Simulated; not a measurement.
## Scatterers in a linear La chain

Wanted: T(E), conductance and thermopower of the chain with each of a few defects.

Calculated with an electronic-structure code; DFT PBE, plane waves, PAW; relaxation of a chain's period, in the first sound run; inputs show where later runs differ.

**1. Starting point**

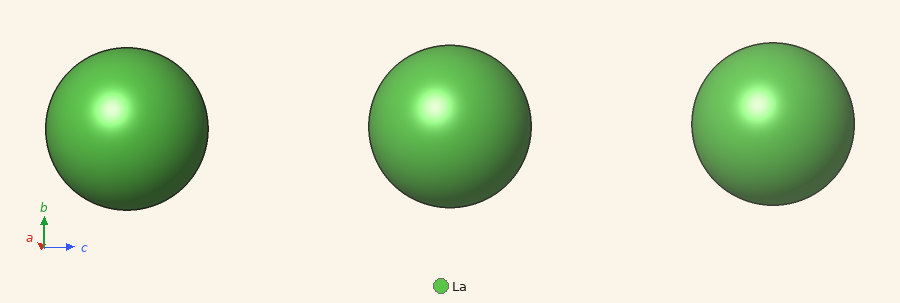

Start, viewed from the side, with the c axis across the page; lanthanum green. 1×1×2 cells are drawn. Some periodic images of atoms are drawn too.

The cell holds 1 atom: 1 La. Its edges and angles: a = 7.500 Å, b = 7.500 Å, c = 3.850 Å, α = 90.0°, β = 90.0°, γ = 90.0°. Vacuum lies along a and b. The structure's axis is c.

**2. Relaxation of atoms and period**

Band widths follow the bond lengths, so the chain is relaxed first. The atoms and the third cell vector are free; the box across stays fixed as vacuum. Moments are seeded so that a magnetic state can form if it lies lower. A Fermi-Dirac smearing is set since the result may be a metal. The pressure printed is a third of the stress's trace over the whole box, vacuum included; only the stress along the axis is relaxed.

Input file input.yaml:

```yaml
crystal:
  lattice:
    - [7.5, 0.0, 0.0]
    - [0.0, 7.5, 0.0]
    - [0.0, 0.0, 3.8502]
  atoms:
    - { symbol: La, position: [0.5, 0.5, 0.0], spin: 1.0 }
magnetization:
  spin_polarized: true
kpoints:
  mp_grid: { grid: [1, 1, 21] }
scf:
  occupations: { method: fermi_dirac, width: 0.05 }
hamiltonian:
  xc: pbe
relax:
  cell: { fix: [a, b, alpha, beta, gamma] }
  max_steps: 60
```

The run is started by

```console
dft run input.yaml --threads 4 --pin off --max-ram 8192MiB --backend cpu --events-out ev --progress --plain --runs-dir out
```

Numbers of over 12 decimals in the logs are rounded to 6 here.

What it wrote:

```text
Engine: dft, aarch64-unknown-linux-gnu
Pseudopotentials: kind: paw
Pseudopotential: La, paw, valence charge 11, recommended cutoff 420 eV (normal), La.paw
Functional definition: PBE
  parameter kappa = 0.804
  parameter beta = 0.066725
  exchange = pbe_x(kappa = kappa, mu = beta*pi^2/3)
  correlation = pbe_c(beta = beta)
Crystal: 1 atoms, lattice volume = 216.574 Å³
Basis set: ecut = 420 eV, 4229 PW (Γ), exchange–correlation on 108×108×54 points (8 copies of the dense FFT grid, shifted against one another)
Bands: 10, of which v1, the nominal top of the filled ones, is band 6 counted from 1 (5 counted from 0)
Symmetry: 16 space group operations
Space group: P4/mmm (ITA 123), of the structure as read, at distance tolerance 6.0e-5 Å
Magnetic group: BNS 123.339 (UNI 999), of the structure as read, at distance tolerance 6.0e-5 Å
k-points: 11 of 21
Non-local potential: La, projectors of the file, l = 0: 3, l = 1: 2, l = 2: 2, l = 3: 3
PAW form: soft (Blöchl's): semilocal exchange-correlation on the pseudo side does not see the compensation charge
PAW one-centre angular grid: La, 590 points (default); XC on 64 Gauss nodes
Initial density: superposition of atomic densities (neutral atoms: chi_scale 0, normalization atom)
Starting moments: Σ|m| = 1 μB on 1 of 1 site
Initial wavefunctions: pseudopotential atomic-orbital guess
Functional: x = pbe(κ = 0.804, μ = 0.219515), c = pbe(β = 0.066725)
SCF iter   1: F=—  HF=-6247.667289 eV  |F-HF|=—  |Δ(HF+E_count)|=         —  Δρ=2.03e-2 (↑2.03e-2 ↓5.27e-3)  dr2=2.91e0  dr2_m=1.69e-1  M=1.649 μB ∫|m|=1.649 μB  β_m=0.30  ethr=3.10e-3  ⟨swp⟩=4.4  Hψ=2580  notcnv=0
Mixer restart at iter 1: flushing history
automatic band count: the SCF goes on with 14 bands, as 10 were too few: the levels above may hold too much charge
preconditioner: auto → LDOS  [metal: Δε(μ)=0.002 eV  Ē_g=1.012 eV  σ=0.050 eV  W_gap=0.01  n_scr=10 (ndim 8)  ℏωp=4.4 eV  f_vac=0.356  D(μ)=10.18/eV (n_scr^D=86)]
spin=Collinear: LDOS preconditioning applied to the charge; magnetization (m = ρ↑ − ρ↓) channel mixes plain (no charge-response kernel on spin).
SCF iter   2: F=—  HF=-6247.507488 eV  |F-HF|=—  |Δ(HF+E_count)|=   1.60e-1  Δρ=1.08e-2 (↑1.08e-2 ↓4.30e-3)  dr2=1.39e0  dr2_m=3.14e-2  M=1.644 μB ∫|m|=1.644 μB  β_m=0.52  ethr=3.10e-3  ⟨swp⟩=1.8  Hψ=549  notcnv=0  defer=2
SCF iter   3: F=—  HF=-6247.407934 eV  |F-HF|=—  |Δ(HF+E_count)|=   9.96e-2  Δρ=3.41e-3 (↑3.27e-3 ↓3.41e-3)  dr2=1.79e-1  dr2_m=4.16e-3  M=1.783 μB ∫|m|=1.783 μB  β_m=0.59  ethr=3.10e-3  ⟨swp⟩=2.8  Hψ=697  notcnv=0  defer=3
SCF iter   4: F=—  HF=-6247.420992 eV  |F-HF|=—  |Δ(HF+E_count)|=         —  Δρ=2.77e-3 (↑2.77e-3 ↓2.31e-3)  dr2=8.77e-3  dr2_m=1.16e-2  M=1.831 μB ∫|m|=1.831 μB  β_m=0.59  ethr=1.63e-3  ⟨swp⟩=2.1  Hψ=523  notcnv=0  defer=1
Mixer restart at iter 4: flushing history
SCF iter   5: F=—  HF=-6247.428041 eV  |F-HF|=—  |Δ(HF+E_count)|=   7.05e-3  Δρ=1.51e-3 (↑1.51e-3 ↓1.13e-3)  dr2=3.18e-3  dr2_m=3.10e-3  M=1.853 μB ∫|m|=1.853 μB  β_m=0.79  ethr=7.98e-5  ⟨swp⟩=2.1  Hψ=500  notcnv=0
SCF iter   6: F=—  HF=-6247.432432 eV  |F-HF|=—  |Δ(HF+E_count)|=   4.39e-3  Δρ=5.05e-4 (↑5.05e-4 ↓1.39e-4)  dr2=1.00e-3  dr2_m=1.56e-4  M=1.896 μB ∫|m|=1.896 μB  β_m=0.81  ethr=2.89e-5  ⟨swp⟩=2.4  Hψ=625  notcnv=0
SCF iter   7: F=—  HF=-6247.432532 eV  |F-HF|=—  |Δ(HF+E_count)|=   1.00e-4  Δρ=1.76e-4 (↑1.76e-4 ↓9.20e-5)  dr2=2.44e-4  dr2_m=1.80e-5  M=1.896 μB ∫|m|=1.896 μB  β_m=0.90  ethr=9.11e-6  ⟨swp⟩=1.5  Hψ=333  notcnv=0
SCF iter   8: F=—  HF=-6247.432804 eV  |F-HF|=—  |Δ(HF+E_count)|=   2.72e-4  Δρ=7.53e-5 (↑7.53e-5 ↓2.57e-5)  dr2=2.36e-5  dr2_m=2.59e-6  M=1.907 μB ∫|m|=1.907 μB  β_m=0.93  ethr=2.21e-6  ⟨swp⟩=2.2  Hψ=548  notcnv=0
SCF iter   9: F=—  HF=-6247.432827 eV  |F-HF|=—  |Δ(HF+E_count)|=   2.34e-5  Δρ=4.03e-5 (↑4.03e-5 ↓2.14e-5)  dr2=3.11e-6  dr2_m=1.41e-6  M=1.909 μB ∫|m|=1.909 μB  β_m=0.96  ethr=2.14e-7  ⟨swp⟩=2.7  Hψ=472  notcnv=0
SCF iter  10: F=—  HF=-6247.432837 eV  |F-HF|=—  |Δ(HF+E_count)|=   9.85e-6  Δρ=1.97e-5 (↑1.97e-5 ↓9.38e-6)  dr2=8.48e-7  dr2_m=2.87e-7  M=1.909 μB ∫|m|=1.909 μB  β_m=0.98  ethr=2.83e-8  ⟨swp⟩=2.6  Hψ=514  notcnv=0
SCF iter  11: F=—  HF=-6247.432840 eV  |F-HF|=—  |Δ(HF+E_count)|=   2.93e-6  Δρ=7.06e-6 (↑7.06e-6 ↓4.67e-6)  dr2=9.97e-8  dr2_m=5.08e-8  M=1.910 μB ∫|m|=1.910 μB  β_m=0.99  ethr=7.71e-9  ⟨swp⟩=2.0  Hψ=478  notcnv=0
SCF iter  12: F=—  HF=-6247.432841 eV  |F-HF|=—  |Δ(HF+E_count)|=   6.89e-7  Δρ=1.94e-6 (↑1.94e-6 ↓9.38e-7)  dr2=9.89e-9  dr2_m=3.02e-9  M=1.911 μB ∫|m|=1.911 μB  β_m=1.00  ethr=9.07e-10  ⟨swp⟩=2.7  Hψ=547  notcnv=0
SCF iter  13: F=-6247.432841 eV  HF=-6247.432841 eV  |F-HF|=8.90e-10  |Δ(HF+E_count)|=   2.79e-8  Δρ=3.34e-7 (↑3.34e-7 ↓2.13e-7)  dr2=4.02e-10  dr2_m=8.58e-11  M=1.911 μB ∫|m|=1.911 μB  ethr=8.99e-11  ⟨swp⟩=2.1  Hψ=986  notcnv=0
SCF 1 converged in 13 iterations: F = -6247.432841 eV  dr2 = 4.02e-10
  greatest PAW one-centre occupation: 0.973 electrons in one spin orbital (limit 2), on the La atom at site 0 (counted from 0), in its partial waves of l = 0
relax step   1: F+E_penalty+E_count = -6247.43284071 eV  Δ(F+E_penalty+E_count) = +0.000e0 eV  max|allowed force component| = 0.000e0 eV/Å  Δτ_max = 0.0000 Å  P = -1.136 GPa  Ω = 216.574 Å³  fix = [a, b, alpha, beta, gamma]  reactions: a -0.608, b -0.608 GPa  (13 SCF iters, dr2 threshold 1.00e-7 eV, accepted)
Crystal: 1 atoms, lattice volume = 209.365 Å³
Basis set: ecut = 420 eV, 4109 PW (Γ), exchange–correlation on 108×108×54 points (8 copies of the dense FFT grid, shifted against one another)
Bands: 14, of which v1, the nominal top of the filled ones, is band 6 counted from 1 (5 counted from 0)
Initial density: handed on by an earlier stage of this run
Starting moments: Σ|m| = 1 μB on 1 of 1 site; this step starts from the density that it was given
Initial wavefunctions: those handed on with the density
iter 1 solved again at ethr=7.83e-5 eV; its pass at ethr=3.10e-3 eV (dr2=8.62e-3 eV) is discarded
SCF iter   1: F=—  HF=-6247.525579 eV  |F-HF|=—  |Δ(HF+E_count)|=         —  Δρ=9.39e-4 (↑9.39e-4 ↓4.09e-4)  dr2=9.05e-3  dr2_m=3.16e-4  M=1.923 μB ∫|m|=1.923 μB  β_m=0.30  ethr=7.83e-5  ⟨swp⟩=1.6  Hψ=2437  notcnv=0
preconditioner: auto → LDOS  [metal: Δε(μ)=0.037 eV  Ē_g=1.270 eV  σ=0.050 eV  W_gap=0.18  n_scr=8 (ndim 8)  ℏωp=4.4 eV  f_vac=0.292  D(μ)=3.63/eV (n_scr^D=14)]
spin=Collinear: LDOS preconditioning applied to the charge; magnetization (m = ρ↑ − ρ↓) channel mixes plain (no charge-response kernel on spin).
[...]
SCF iter   9: F=-6247.641733 eV  HF=-6247.641733 eV  |F-HF|=1.29e-8  |Δ(HF+E_count)|=   7.24e-7  Δρ=1.24e-6 (↑1.24e-6 ↓9.51e-7)  dr2=5.42e-9  dr2_m=1.23e-9  M=1.923 μB ∫|m|=1.923 μB  β_m=0.99  ethr=8.57e-10  ⟨swp⟩=3.0  Hψ=1161  notcnv=0
SCF iter  10: F=-6247.641733 eV  HF=-6247.641733 eV  |F-HF|=8.67e-10  |Δ(HF+E_count)|=   2.21e-8  Δρ=3.58e-7 (↑3.58e-7 ↓2.47e-7)  dr2=3.00e-10  dr2_m=1.03e-10  M=1.923 μB ∫|m|=1.923 μB  ethr=4.93e-11  ⟨swp⟩=2.0  Hψ=971  notcnv=0
SCF 3 converged in 10 iterations: F = -6247.641733 eV  dr2 = 3.00e-10
relax step   3: F+E_penalty+E_count = -6247.64173347 eV  Δ(F+E_penalty+E_count) = -1.149e-1 eV  max|allowed force component| = 0.000e0 eV/Å  Δτ_max = 0.0000 Å  P = -0.952 GPa  Ω = 198.807 Å³  energy of the carried Pulay correction = +5.995e-5 eV  fix = [a, b, alpha, beta, gamma]  reactions: a -0.660, b -0.660 GPa  (10 SCF iters, dr2 threshold 1.00e-7 eV, accepted)
[...]
relax step   4: F+E_penalty+E_count = -6247.81153494 eV  Δ(F+E_penalty+E_count) = -1.698e-1 eV  max|allowed force component| = 0.000e0 eV/Å  Δτ_max = 0.0000 Å  P = -1.173 GPa  Ω = 187.979 Å³  energy of the carried Pulay correction = +9.961e-5 eV  fix = [a, b, alpha, beta, gamma]  reactions: a -0.591, b -0.591 GPa  (14 SCF iters, dr2 threshold 1.00e-7 eV, accepted)
[...]
relax step   5: F+E_penalty+E_count = -6247.94391705 eV  Δ(F+E_penalty+E_count) = -1.324e-1 eV  max|allowed force component| = 0.000e0 eV/Å  Δτ_max = 0.0000 Å  P = -0.962 GPa  Ω = 177.421 Å³  energy of the carried Pulay correction = +1.408e-4 eV  fix = [a, b, alpha, beta, gamma]  reactions: a -0.636, b -0.636 GPa  (9 SCF iters, dr2 threshold 1.00e-7 eV, accepted)
[...]
relax step   6: F+E_penalty+E_count = -6248.00214378 eV  Δ(F+E_penalty+E_count) = -5.823e-2 eV  max|allowed force component| = 0.000e0 eV/Å  Δτ_max = 0.0000 Å  P = -0.422 GPa  Ω = 166.863 Å³  energy of the carried Pulay correction = +1.845e-4 eV  fix = [a, b, alpha, beta, gamma]  reactions: a -0.688, b -0.688 GPa  (10 SCF iters, dr2 threshold 1.00e-7 eV, accepted)
[...]
relax step   7: F+E_penalty+E_count = -6248.00227768 eV  Δ(F+E_penalty+E_count) = -1.339e-4 eV  max|allowed force component| = 0.000e0 eV/Å  Δτ_max = 0.0000 Å  P = -0.470 GPa  Ω = 167.529 Å³  energy of the carried Pulay correction = +1.817e-4 eV  fix = [a, b, alpha, beta, gamma]  reactions: a -0.684, b -0.684 GPa  (9 SCF iters, dr2 threshold 2.95e-8 eV, accepted)
Basis set: ecut = 420 eV, 3265 PW (Γ), exchange–correlation on 108×108×40 points (8 copies of the dense FFT grid, shifted against one another)
Initial wavefunctions: pseudopotential atomic-orbital guess (no wavefunctions were taken with the density)
iter 1 solved again at ethr=3.77e-7 eV; its pass at ethr=3.10e-3 eV (dr2=4.15e-5 eV) is discarded
SCF iter   1: F=—  HF=-6248.001943 eV  |F-HF|=—  |Δ(HF+E_count)|=         —  Δρ=2.54e-5 (↑2.54e-5 ↓2.54e-5)  dr2=5.67e-7  dr2_m=1.56e-12  M=-0.000 μB ∫|m|=0.000 μB  β_m=0.65  ethr=3.77e-7  ⟨swp⟩=3.5  Hψ=2432  notcnv=0
preconditioner: auto → LDOS  [metal: Δε(μ)=0.078 eV  Ē_g=1.773 eV  σ=0.050 eV  W_gap=0.33  n_scr=8 (ndim 8)  ℏωp=5.0 eV  f_vac=0.350  D(μ)=2.47/eV (n_scr^D=8)]
spin=Collinear: LDOS preconditioning applied to the charge; magnetization (m = ρ↑ − ρ↓) channel mixes plain (no charge-response kernel on spin).
SCF iter   2: F=—  HF=-6248.001945 eV  |F-HF|=—  |Δ(HF+E_count)|=   2.10e-6  Δρ=9.17e-6 (↑9.16e-6 ↓9.17e-6)  dr2=1.14e-7  dr2_m=5.97e-13  M=-0.000 μB ∫|m|=0.000 μB  β_m=0.59  ethr=5.15e-9  ⟨swp⟩=2.7  Hψ=450  notcnv=0
SCF iter   3: F=—  HF=-6248.001945 eV  |F-HF|=—  |Δ(HF+E_count)|=   4.41e-7  Δρ=1.79e-6 (↑1.79e-6 ↓1.79e-6)  dr2=1.13e-8  dr2_m=2.55e-13  M=-0.000 μB ∫|m|=0.000 μB  β_m=0.73  ethr=1.04e-9  ⟨swp⟩=2.6  Hψ=434  notcnv=0
SCF iter   4: F=—  HF=-6248.001945 eV  |F-HF|=—  |Δ(HF+E_count)|=   1.86e-8  Δρ=3.25e-7 (↑3.25e-7 ↓3.22e-7)  dr2=3.89e-10  dr2_m=7.37e-14  M=-0.000 μB ∫|m|=0.000 μB  β_m=0.87  ethr=1.03e-10  ⟨swp⟩=2.6  Hψ=450  notcnv=0
SCF iter   5: F=—  HF=-6248.001945 eV  |F-HF|=—  |Δ(HF+E_count)|=   9.71e-9  Δρ=5.13e-8 (↑5.12e-8 ↓5.13e-8)  dr2=1.11e-11  dr2_m=2.28e-14  M=-0.000 μB ∫|m|=0.000 μB  β_m=0.93  ethr=3.54e-12  ⟨swp⟩=2.5  Hψ=440  notcnv=0
SCF iter   6: F=-6248.001945 eV  HF=-6248.001945 eV  |F-HF|=3.64e-12  |Δ(HF+E_count)|=  3.00e-11  Δρ=9.67e-9 (↑9.53e-9 ↓9.67e-9)  dr2=9.17e-13  dr2_m=4.10e-15  M=-0.000 μB ∫|m|=0.000 μB  ethr=1.00e-12  ⟨swp⟩=4.0  Hψ=1034  notcnv=0
the starting moments were not kept: the SCF closed with an absolute magnetisation of 3.3e-7 μB, where they sum to 1 μB in size (1 site). That is at most 0.1 of that sum. Measured as dr2_m measures the in/out step, that magnetisation stands 9.5e-15 eV from none, at or under the dr2_threshold of 1.0e-11 eV: it is no larger than a step whose dr2_m would equal this threshold.
SCF 8 converged in 6 iterations: F = -6248.001945 eV  dr2 = 9.17e-13
relax step   8: F+E_penalty+E_count = -6248.00194528 eV  Δ(F+E_penalty+E_count) = +3.324e-4 eV  max|allowed force component| = 0.000e0 eV/Å  Δτ_max = 0.0000 Å  P = -0.469 GPa  Ω = 167.529 Å³  fix = [a, b, alpha, beta, gamma]  reactions: a -0.683, b -0.683 GPa  stress off target by 4.15e-2 GPa on what of the cell is left free  SCF on the basis re-selected at this cell (its energy is not comparable with the rows above)  (6 SCF iters)
basis re-selected at this cell: Δ(F+E_penalty+E_count) = +3.324e-4 eV, ΔP = +0.001 GPa vs the last step (what re-selecting the basis moved, of the pressure what is left beyond the Pulay correction that the steps carried, after the strain that the cell walked since its last selection, with what the two solves' SCF thresholds leave and, on support functions, any second-order correction that the steps lacked; it is no measure of the basis error at this ecutwfc). The dense FFT grid was sized anew with the basis: this SCF ran on 54×54×20 points, the steps before it on 54×54×27, so part of this shift can come from that change (see relax.cell in the input reference). [rest of the remark cut]
SCF converged after 6 iterations
Magnetization: -0.0000 μB (5.5000 up, 5.5000 down)
Absolute magnetization: 0.0000 μB (∫|ρ↑−ρ↓|, with the PAW one-centre terms)
Spin contamination: 0.0000 ħ² per cell (⟨S²⟩ above its minimum at these occupations)
Per-site moments (μB) at R_I (Å): [(-1.386860877161608e-7, 1.228546)]
Free energy (F): -6248.001945 eV
Harris-Foulkes:  -6248.001945 eV  (|F-HF|=3.64e-12)
Internal energy: -6247.982123 eV  (E = F + TS)
E sigma→0 (E₀):  -6247.992034 eV
Entropy (-TS):   -0.019822 eV (-19.822 meV/atom)
Fermi energy:    0.129044 eV
--- Per-component energies (eV) ---
  E_band       = -169.093450
  E_kinetic    = 193.450269
  E_local      = -1127.648380  (includes V_loc(G=0)·N_el)
  E_nonlocal   = 95.130059
  E_hartree    = 439.015046
  E_xc         = -137.584977
  E_vxc        = -145.227010  (∫ρ·V_xc dr)
  E_paw        = -5416.131509  (= ΣΔE_a)
  E_vpaw       = -62.828504  (= ΣTr[D̂ρ^β])
  E_aug_tail   = -0.000000  (compensation charges beyond the density's cutoff)
  E_ewald      = -294.212630
  E_smearing   = -0.019822  (= −TS)
  E_closure    = -0.000000  (closes the sum)
  Σ components = -6248.001945   (vs F -6248.001945, Δ=0.00e0)
--- Forces (eV/Å), atoms counted from 1 ---
  atom   1  La     0.00000000     0.00000000     0.00000000
  max |Σ_I F_I| component: 2.52e-29 eV/Å
--- Stress (GPa, compression-positive) ---
       -0.683331       0.000000       0.000000
        0.000000      -0.683331       0.000000
        0.000000       0.000000      -0.041510
  P = ⅓ Tr σ = -0.4694 GPa (-4.694 kbar)
--- Relaxed structure (7 steps of the walk, 7 accepted, 1 SCFs on fresh bases) ---
  F+E_penalty+E_count = -6248.00194528 eV   max|allowed force component| = 0.000e0 eV/Å   (the final SCF, on the basis selected at the relaxed cell)
  cell:  # Å, volume = 167.5290 Å³
    - [7.5, 0.0, 0.0]
    - [0.0, 7.5, 0.0]
    - [0.0, 0.0, 2.978294]
  atoms:
    - { symbol: La, position: [0.5, 0.5, 0.0] }
```

It took 15 s on 4 threads of Arm Neoverse V1, shared host; peak memory 0.48 GiB; 56 s of CPU time.

Relaxation path:

| step | energy less that of the first step (eV) | largest force component (eV/Å) | pressure (GPa) | volume (Å³) |
| --- | --- | --- | --- | --- |
| 1 | 0.0000 | 0.0000 | -1.14 | 216.57 |
| 2 | -0.0940 | 0.0000 | -1.07 | 209.37 |
| 3 | -0.2089 | 0.0000 | -0.95 | 198.81 |
| 4 | -0.3787 | 0.0000 | -1.17 | 187.98 |
| 5 | -0.5111 | 0.0000 | -0.96 | 177.42 |
| 6 | -0.5693 | 0.0000 | -0.42 | 166.86 |
| 7 | -0.5694 | 0.0000 | -0.47 | 167.53 |
| 8* | -0.5691 | 0.0000 | -0.47 | 167.53 |

Relaxation steps marked * repeat the geometry before them on a plane-wave basis chosen anew for their cell, so energy and pressure can jump there.

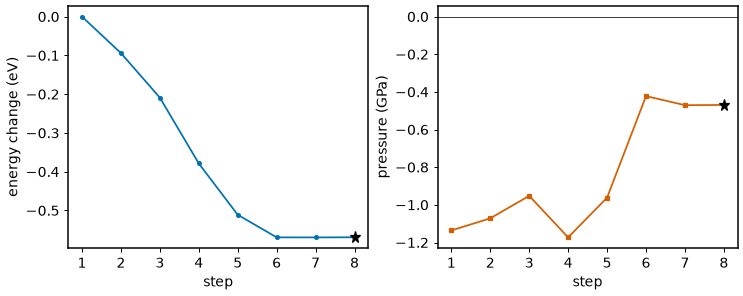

Energy and pressure along the relaxation. Stars mark steps on a basis chosen anew.

```csv
cell as run,before,after,change
c (Å),3.850,2.978,-22.6 %
```

The relaxed structure:

```cif
data_structure
_symmetry_space_group_name_H-M 'P 1'
_symmetry_Int_Tables_number 1
_cell_length_a 7.5000
_cell_length_b 7.5000
_cell_length_c 2.9783
_cell_angle_alpha 90.000
_cell_angle_beta 90.000
_cell_angle_gamma 90.000
_cell_volume 167.53
loop_
_atom_site_label
_atom_site_type_symbol
_atom_site_fract_x
_atom_site_fract_y
_atom_site_fract_z
_atom_site_occupancy
La1 La 0.50000 0.50000 0.00000 1
```

This step gave:

```yaml
energy_at_zero_smearing: -6247.9920 eV
cell_length_along_the_wire: 2.978 Å
```

The cell's length comes to 2.978 Å with no moment. That is -23 % against the start, more than a small adjustment.

The cell shrank by 22.6 % in its periodic edges.

(Continued in part 2 of 4.)

[Logs are printed without paths, hosts, clocks, repeated set-up lines and the standing remarks that a program may print on its own settings, such as how far it seeks lower states.]

[Hosts, paths, dates, database ids (printed as entryN), source tags and the programs' standing remarks are cut or masked in the printed files.]
